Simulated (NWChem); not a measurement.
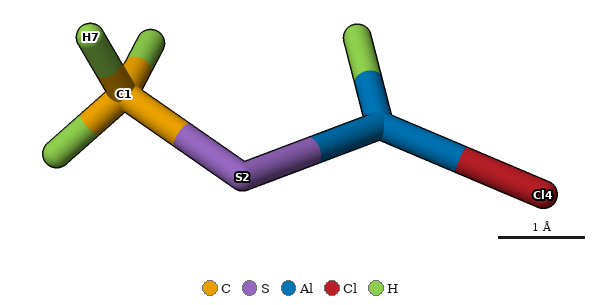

*The structure as given in the input (stick view, seen at a tilt; atoms are numbered from 1 in the order of the input). Sticks mark near contacts.*

Energy and gradient calculation, with input and output: CH$_{4}$AlClS (part 1 of 4)

- system: CH$_{4}$AlClS, SMILES C[S][AlH][Cl]
- method: B3LYP/3-21G, RKS (NWChem 7.3.0)

The geometry comes from this level: PBE0-D4/def2-TZVP.

**What the program printed**
```
Northwest Computational Chemistry Package (NWChem) 7.3.0
             --------------------------------------------------------

           Job information
           ---------------

    nwchem branch   = 7.3.0
    use scalapack   = T
    input           = struct.nw
    prefix          = struct.
    data base       = ./struct.db
    status          = startup
    nproc           =        1

           Memory information
           ------------------

    heap     =     72089596 doubles =      550.0 Mbytes
    stack    =     72089601 doubles =      550.0 Mbytes
    global   =    144179200 doubles =     1100.0 Mbytes (distinct from heap & stack)
    total    =    288358397 doubles =     2200.0 Mbytes
    verify   = yes
    hardfail = no

           Directory information
           ---------------------

  0 permanent = .
  0 scratch   = .

                                NWChem Input Module
                                -------------------

 Scaling coordinates for geometry "geometry" by  1.889725989
 (inverse scale =  0.529177249)

                             Geometry "geometry" -> ""
                             -------------------------

 Output coordinates in angstroms (scale by  1.889725989 to convert to a.u.)

  No.       Tag          Charge          X              Y              Z
 ---- ---------------- ---------- -------------- -------------- --------------
    1 C                    6.0000    -1.00390000     0.82480000    -0.56730000
    2 S                   16.0000    -0.81810000    -0.96090000    -0.24510000
    3 Al                  13.0000     1.15460000    -0.98600000     0.62950000
    4 Cl                  17.0000     1.94140000    -2.82990000     1.22580000
    5 H                    1.0000    -0.12370000     1.38980000    -0.25870000
    6 H                    1.0000    -1.16340000     0.97110000    -1.63450000
    7 H                    1.0000    -1.87060000     1.18950000    -0.01820000
    8 H                    1.0000     1.97560000     0.34440000     0.81270000

      Atomic Mass
      -----------

      C                 12.000000
      S                 31.972070
      Al                26.981540
      Cl                34.968850
      H                  1.007825

 Effective nuclear repulsion energy (a.u.)     240.8944996085

            Nuclear Dipole moment (a.u.)
            ----------------------------
        X                 Y               Z
 ---------------- ---------------- ----------------
    52.3803698145  -127.4754349842    38.9245759128

            XYZ format geometry
            -------------------
     8
 geometry
 C                    -1.00390000     0.82480000    -0.56730000
 S                    -0.81810000    -0.96090000    -0.24510000
 Al                    1.15460000    -0.98600000     0.62950000
 Cl                    1.94140000    -2.82990000     1.22580000
 H                    -0.12370000     1.38980000    -0.25870000
 H                    -1.16340000     0.97110000    -1.63450000
 H                    -1.87060000     1.18950000    -0.01820000
 H                     1.97560000     0.34440000     0.81270000

 ==============================================================================
                                internuclear distances
 ------------------------------------------------------------------------------
       center one      |      center two      | atomic units |  angstroms
 ------------------------------------------------------------------------------
    2 S                |   1 C                |     3.44690  |     1.82402
    3 Al               |   2 S                |     4.07809  |     2.15803
    4 Cl               |   3 Al               |     3.95246  |     2.09155
    5 H                |   1 C                |     2.06076  |     1.09051
    6 H                |   1 C                |     2.05777  |     1.08893
    7 H                |   1 C                |     2.05771  |     1.08889
    8 H                |   3 Al               |     2.97448  |     1.57403
 ------------------------------------------------------------------------------
                         number of included internuclear distances:          7
 ==============================================================================

 ==============================================================================
                                 internuclear angles
 ------------------------------------------------------------------------------
        center 1       |       center 2       |       center 3       |  degrees
 ------------------------------------------------------------------------------
    2 S                |   1 C                |   5 H                |   112.03
    2 S                |   1 C                |   6 H                |   108.64
    2 S                |   1 C                |   7 H                |   108.66
    5 H                |   1 C                |   6 H                |   109.02
    5 H                |   1 C                |   7 H                |   109.04
    6 H                |   1 C                |   7 H                |   109.43
    1 C                |   2 S                |   3 Al               |   100.14
    2 S                |   3 Al               |   4 Cl               |   118.01
    2 S                |   3 Al               |   8 H                |   120.94
    4 Cl               |   3 Al               |   8 H                |   121.05
 ------------------------------------------------------------------------------
                            number of included internuclear angles:         10
 ==============================================================================

 Summary of "ao basis" -> "" (spherical)
 ------------------------------------------------------------------------------
       Tag                 Description            Shells   Functions and Types
 ---------------- ------------------------------  ------  ---------------------
 *                           3-21G                    on all atoms

                                 NWChem DFT Module
                                 -----------------

                      Basis "ao basis" -> "ao basis" (spherical)
                      -----
  [basis functions not shown]

 Summary of "ao basis" -> "ao basis" (spherical)
 ------------------------------------------------------------------------------
       Tag                 Description            Shells   Functions and Types
 ---------------- ------------------------------  ------  ---------------------
 C                           3-21G                   5        9   3s2p
 S                           3-21G                   7       13   4s3p
 Al                          3-21G                   7       13   4s3p
 Cl                          3-21G                   7       13   4s3p
 H                           3-21G                   2        2   2s

 Summary of "ao basis" -> "ao basis" (spherical)
 ------------------------------------------------------------------------------
       Tag                 Description            Shells   Functions and Types
 ---------------- ------------------------------  ------  ---------------------
 C                           3-21G                   5        9   3s2p
 S                           3-21G                   7       13   4s3p
 Al                          3-21G                   7       13   4s3p
 Cl                          3-21G                   7       13   4s3p
 H                           3-21G                   2        2   2s

  Caching 1-el integrals
  itol2e modified to match energy
  convergence criterion.
  tol_rho modified to match energy
  convergence criterion.

            General Information
            -------------------
          SCF calculation type: DFT
          Wavefunction type:  closed shell.
          No. of atoms     :     8
          No. of electrons :    56
           Alpha electrons :    28
            Beta electrons :    28
          Charge           :     0
          Spin multiplicity:     1
          Use of symmetry is: off; symmetry adaption is: off
          Maximum number of iterations: 100
          AO basis - number of functions:    56
                     number of shells:    34
          Convergence on energy requested:  1.00D-08
          Convergence on density requested:  1.00D-05
          Convergence on gradient requested:  5.00D-04

              XC Information
              --------------
                         B3LYP Method XC Potential
                     Hartree-Fock (Exact) Exchange  0.200
                        Slater Exchange Functional  0.800 local
                    Becke 1988 Exchange Functional  0.720 non-local
              Lee-Yang-Parr Correlation Functional  0.810
                  VWN I RPA Correlation Functional  0.190 local

             Grid Information
             ----------------
          Grid used for XC integration:  xfine
          Radial quadrature: Mura-Knowles
          Angular quadrature: Lebedev.
          Tag              B.-S. Rad. Rad. Pts. Rad. Cut. Ang. Pts.
          ---              ---------- --------- --------- ---------
          C                   0.70      100          12.0      1454
          S                   1.00      125          10.0      1454
          Al                  1.25      125          10.0      1454
          Cl                  1.00      125          13.0      1454
          H                   0.35      100          13.0      1202
          Grid pruning is: on
          Number of quadrature shells:   875
          Spatial weights used:  Erf1

          Convergence Information
          -----------------------
          Convergence aids based upon iterative change in
          total energy or number of iterations.
          Levelshifting, if invoked, occurs when the
          HOMO/LUMO gap drops below (HL_TOL):  1.00D-02
          DIIS, if invoked, will attempt to extrapolate
          using up to (NFOCK): 10 stored Fock matrices.

                    Damping( 0%)  Levelshifting(0.5)       DIIS
                  --------------- ------------------- ---------------
          dE  on:    start            ASAP                start
          dE off:    2 iters        100 iters           100 iters

      Screening Tolerance Information
      -------------------------------
          Density screening/tol_rho:  1.00D-11
          AO Gaussian exp screening on grid/accAOfunc:  18
          CD Gaussian exp screening on grid/accCDfunc:  20
          XC Gaussian exp screening on grid/accXCfunc:  20
          Schwarz screening/accCoul:  1.00D-09

      Superposition of Atomic Density Guess
      -------------------------------------

 Sum of atomic energies:       -1132.82434875

      Non-variational initial energy
      ------------------------------

 Total energy =   -1134.105275
 1-e energy   =   -2047.376826
 2-e energy   =     672.377051
 HOMO         =      -0.301581
 LUMO         =       0.026852

   Time after variat. SCF:      0.1

     ---------------------------------------------
      Total Density - Mulliken Population Analysis
     ---------------------------------------------

    Atom       Charge   Shell Charges
 -----------   ------   -------------------------------------------------------
    1 C    6     6.77   1.99  0.38  1.48  1.19  1.73
    2 S   16    16.46   2.00  1.96  5.89  1.00  2.51  0.90  2.19
    3 Al  13    11.77   2.00  1.98  5.87  0.65  0.80  0.31  0.15
    4 Cl  17    17.61   2.00  1.96  5.91  1.13  3.17  0.88  2.56
    5 H    1     0.73   0.42  0.31
    6 H    1     0.74   0.42  0.32
    7 H    1     0.74   0.42  0.32
    8 H    1     1.17   0.38  0.78
   Time prior to 1st pass:      0.1

 Grid_pts file          = ./struct.gridpts.0
 Record size in doubles =  12289        No. of grid_pts per rec  =   3070
 Max. records in memory =    457        Max. recs in file   = *********

 Grid integrated density:      56.000005220958
 Requested integration accuracy:   0.10E-07

           Memory utilization after 1st SCF pass:
           Heap Space remaining (MW):       32.92            32915780
          Stack Space remaining (MW):       72.09            72089076

   convergence    iter        energy       DeltaE   RMS-Dens  Diis-err    time
 ---------------- ----- ----------------- --------- --------- ---------  ------
 d= 0,ls=0.0,diis     1  -1135.6621660391 -1.38D+03  2.25D-02  4.65D-01     1.2
 Grid integrated density:      56.000005139570
 Requested integration accuracy:   0.10E-07
 d= 0,ls=0.0,diis     2  -1135.6776379409 -1.55D-02  1.28D-02  2.70D-01     1.9
 d= 0,ls=0.0,diis     3  -1135.7175646456 -3.99D-02  3.31D-03  4.06D-02     2.7
 d= 0,ls=0.0,diis     4  -1135.7236817636 -6.12D-03  7.48D-04  8.79D-04     3.6
 d= 0,ls=0.0,diis     5  -1135.7238294087 -1.48D-04  1.97D-04  1.00D-04     4.5
  Resetting Diis
 d= 0,ls=0.0,diis     6  -1135.7238446540 -1.52D-05  3.65D-05  2.67D-06     5.3
 d= 0,ls=0.0,diis     7  -1135.7238451117 -4.58D-07  1.35D-05  9.12D-08     6.2
 d= 0,ls=0.0,diis     8  -1135.7238451095  2.21D-09  6.06D-06  1.32D-07     7.1

         Total DFT energy =    -1135.723845109537
      One electron energy =    -2049.354831252546
           Coulomb energy =      752.214992024497
    Exchange-Corr. energy =      -79.478505490007
 Nuclear repulsion energy =      240.894499608520

 Numeric. integr. density =       55.999999890883

     Total iterative time =      7.0s

                       DFT Final Molecular Orbital Analysis
                       ------------------------------------

 Vector    1  Occ=2.000000D+00  E=-1.008132D+02
              MO Center=  1.9D+00, -2.8D+00,  1.2D+00, r^2= 3.2D-03
   Bfn.  Coefficient  Atom+Function         Bfn.  Coefficient  Atom+Function
  ----- ------------  ---------------      ----- ------------  ---------------
    36      0.985757  4 Cl s                 37      0.053672  4 Cl s

 Vector    2  Occ=2.000000D+00  E=-8.824258D+01
              MO Center= -8.2D-01, -9.6D-01, -2.5D-01, r^2= 3.6D-03
   Bfn.  Coefficient  Atom+Function         Bfn.  Coefficient  Atom+Function
  ----- ------------  ---------------      ----- ------------  ---------------
    10      0.986279  2 S  s                 11      0.051823  2 S  s

 Vector    3  Occ=2.000000D+00  E=-5.569691D+01
              MO Center=  1.2D+00, -9.9D-01,  6.3D-01, r^2= 5.5D-03
   Bfn.  Coefficient  Atom+Function         Bfn.  Coefficient  Atom+Function
  ----- ------------  ---------------      ----- ------------  ---------------
    23      0.988313  3 Al s                 24      0.044887  3 Al s

 Vector    4  Occ=2.000000D+00  E=-1.016989D+01
              MO Center= -1.0D+00,  8.2D-01, -5.7D-01, r^2= 2.8D-02
   Bfn.  Coefficient  Atom+Function         Bfn.  Coefficient  Atom+Function
  ----- ------------  ---------------      ----- ------------  ---------------
     1      0.986113  1 C  s                  2      0.111097  1 C  s
     6     -0.083963  1 C  s

 Vector    5  Occ=2.000000D+00  E=-9.383121D+00
              MO Center=  1.9D+00, -2.8D+00,  1.2D+00, r^2= 6.7D-02
   Bfn.  Coefficient  Atom+Function         Bfn.  Coefficient  Atom+Function
  ----- ------------  ---------------      ----- ------------  ---------------
    37      0.975412  4 Cl s                 36     -0.304894  4 Cl s
    41      0.167410  4 Cl s                 45     -0.096461  4 Cl s

 Vector    6  Occ=2.000000D+00  E=-7.887542D+00
              MO Center= -8.2D-01, -9.6D-01, -2.4D-01, r^2= 7.8D-02
   Bfn.  Coefficient  Atom+Function         Bfn.  Coefficient  Atom+Function
  ----- ------------  ---------------      ----- ------------  ---------------
    11      0.981084  2 S  s                 10     -0.300176  2 S  s
    15      0.164236  2 S  s                 19     -0.102895  2 S  s
    32      0.027476  3 Al s
```

Run time: the NWChem run behind this (8 atoms in its input) took 9.9 s of wall time on one thread of AMD EPYC 9R45 (Zen 5). Launch command: `nwchem struct.nw > struct.out`. The host was shared with other jobs.
